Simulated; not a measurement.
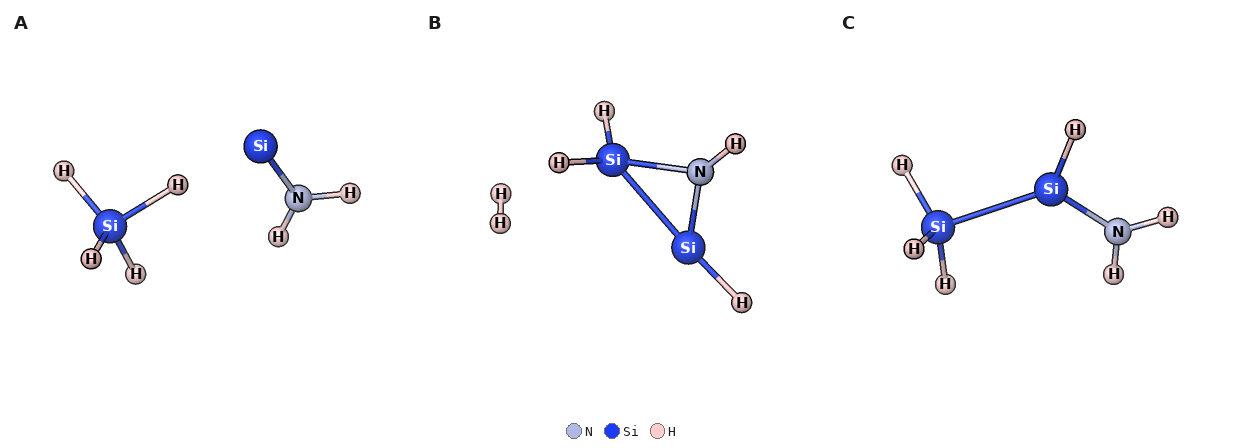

3 stationary structures of one formula. The species has charge +1 and is a spin singlet. Geometries: PBE-D4/def2-SVP. Electronic energies: PBE-D4/def2-SVP, without zero-point energy. No frequency run is at hand to confirm each as a minimum. Each is one conformer, not always the lowest.

Question: Rank them by energy, lowest first.

Answer: C is lowest; A lies 19.2 kcal/mol above it, B lies 43.3 kcal/mol above it.

Time and hardware: 3 timed runs behind this (inputs of 9 atoms) needed 9 to 12 s of wall time each, on 2 threads of AMD EPYC 9R45. The hosts were shared, and the program was a development build.
